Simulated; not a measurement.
# TiC/MgO/NbB₂, plane by plane

A film of MgO between TiC and NbB₂, with empty space beyond the electrodes. The atoms were relaxed with PBE.

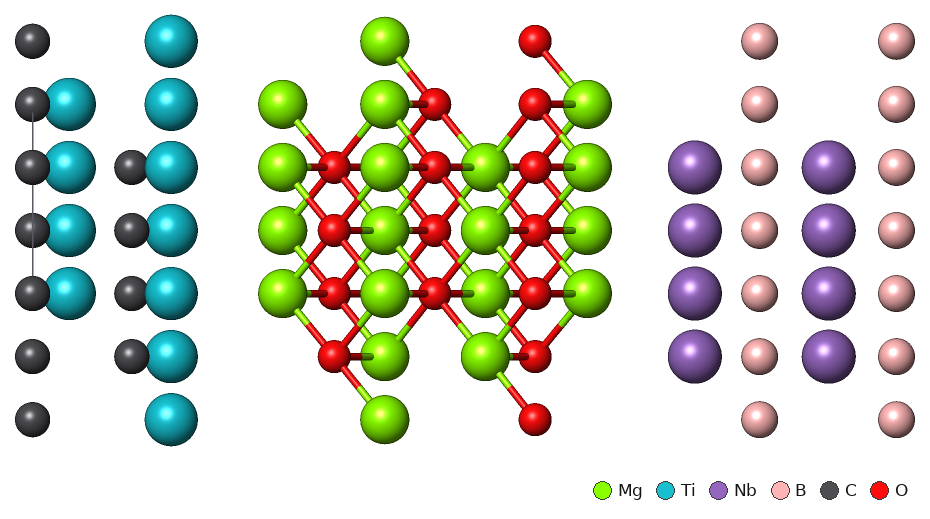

MgO has the rock-salt structure here. Left to right the picture shows four planes of TiC, seven planes that each hold Mg or O, and four planes of NbB₂. From its first to its last plane the MgO film measures 7.40 Å. Next to it the electrodes' nearest planes stand 2.71 Å away on the left and 2.61 Å on the right. To share one net in the plane, the materials are stretched (+) or compressed (−) along the interface: MgO by +1.9 % and NbB₂ by −1.5 %.

| plane | atoms | distance to the next (Å) |
| --- | --- | --- |
| 1 | 1 C | 0.89 |
| 2 | 1 Ti | 1.52 |
| 3 | 1 C | 0.96 |
| 4 | 1 Ti | 2.71 |
| 5 | 1 Mg | 1.25 |
| 6 | 1 O | 1.23 |
| 7 | 1 Mg | 1.21 |
| 8 | 1 O | 1.23 |
| 9 | 1 Mg | 1.21 |
| 10 | 1 O | 1.27 |
| 11 | 1 Mg | 2.61 |
| 12 | 1 Nb | 1.57 |
| 13 | 2 B | 1.68 |
| 14 | 1 Nb | 1.65 |
| 15 | 2 B |  |

Run time: 39 s on 4 threads of Arm Neoverse V2, shared host (relaxation of atoms, PBE, Mg4Ti2Nb2B4C2O3, 17 atoms, k-mesh 8×8×1, cutoff 420 eV).
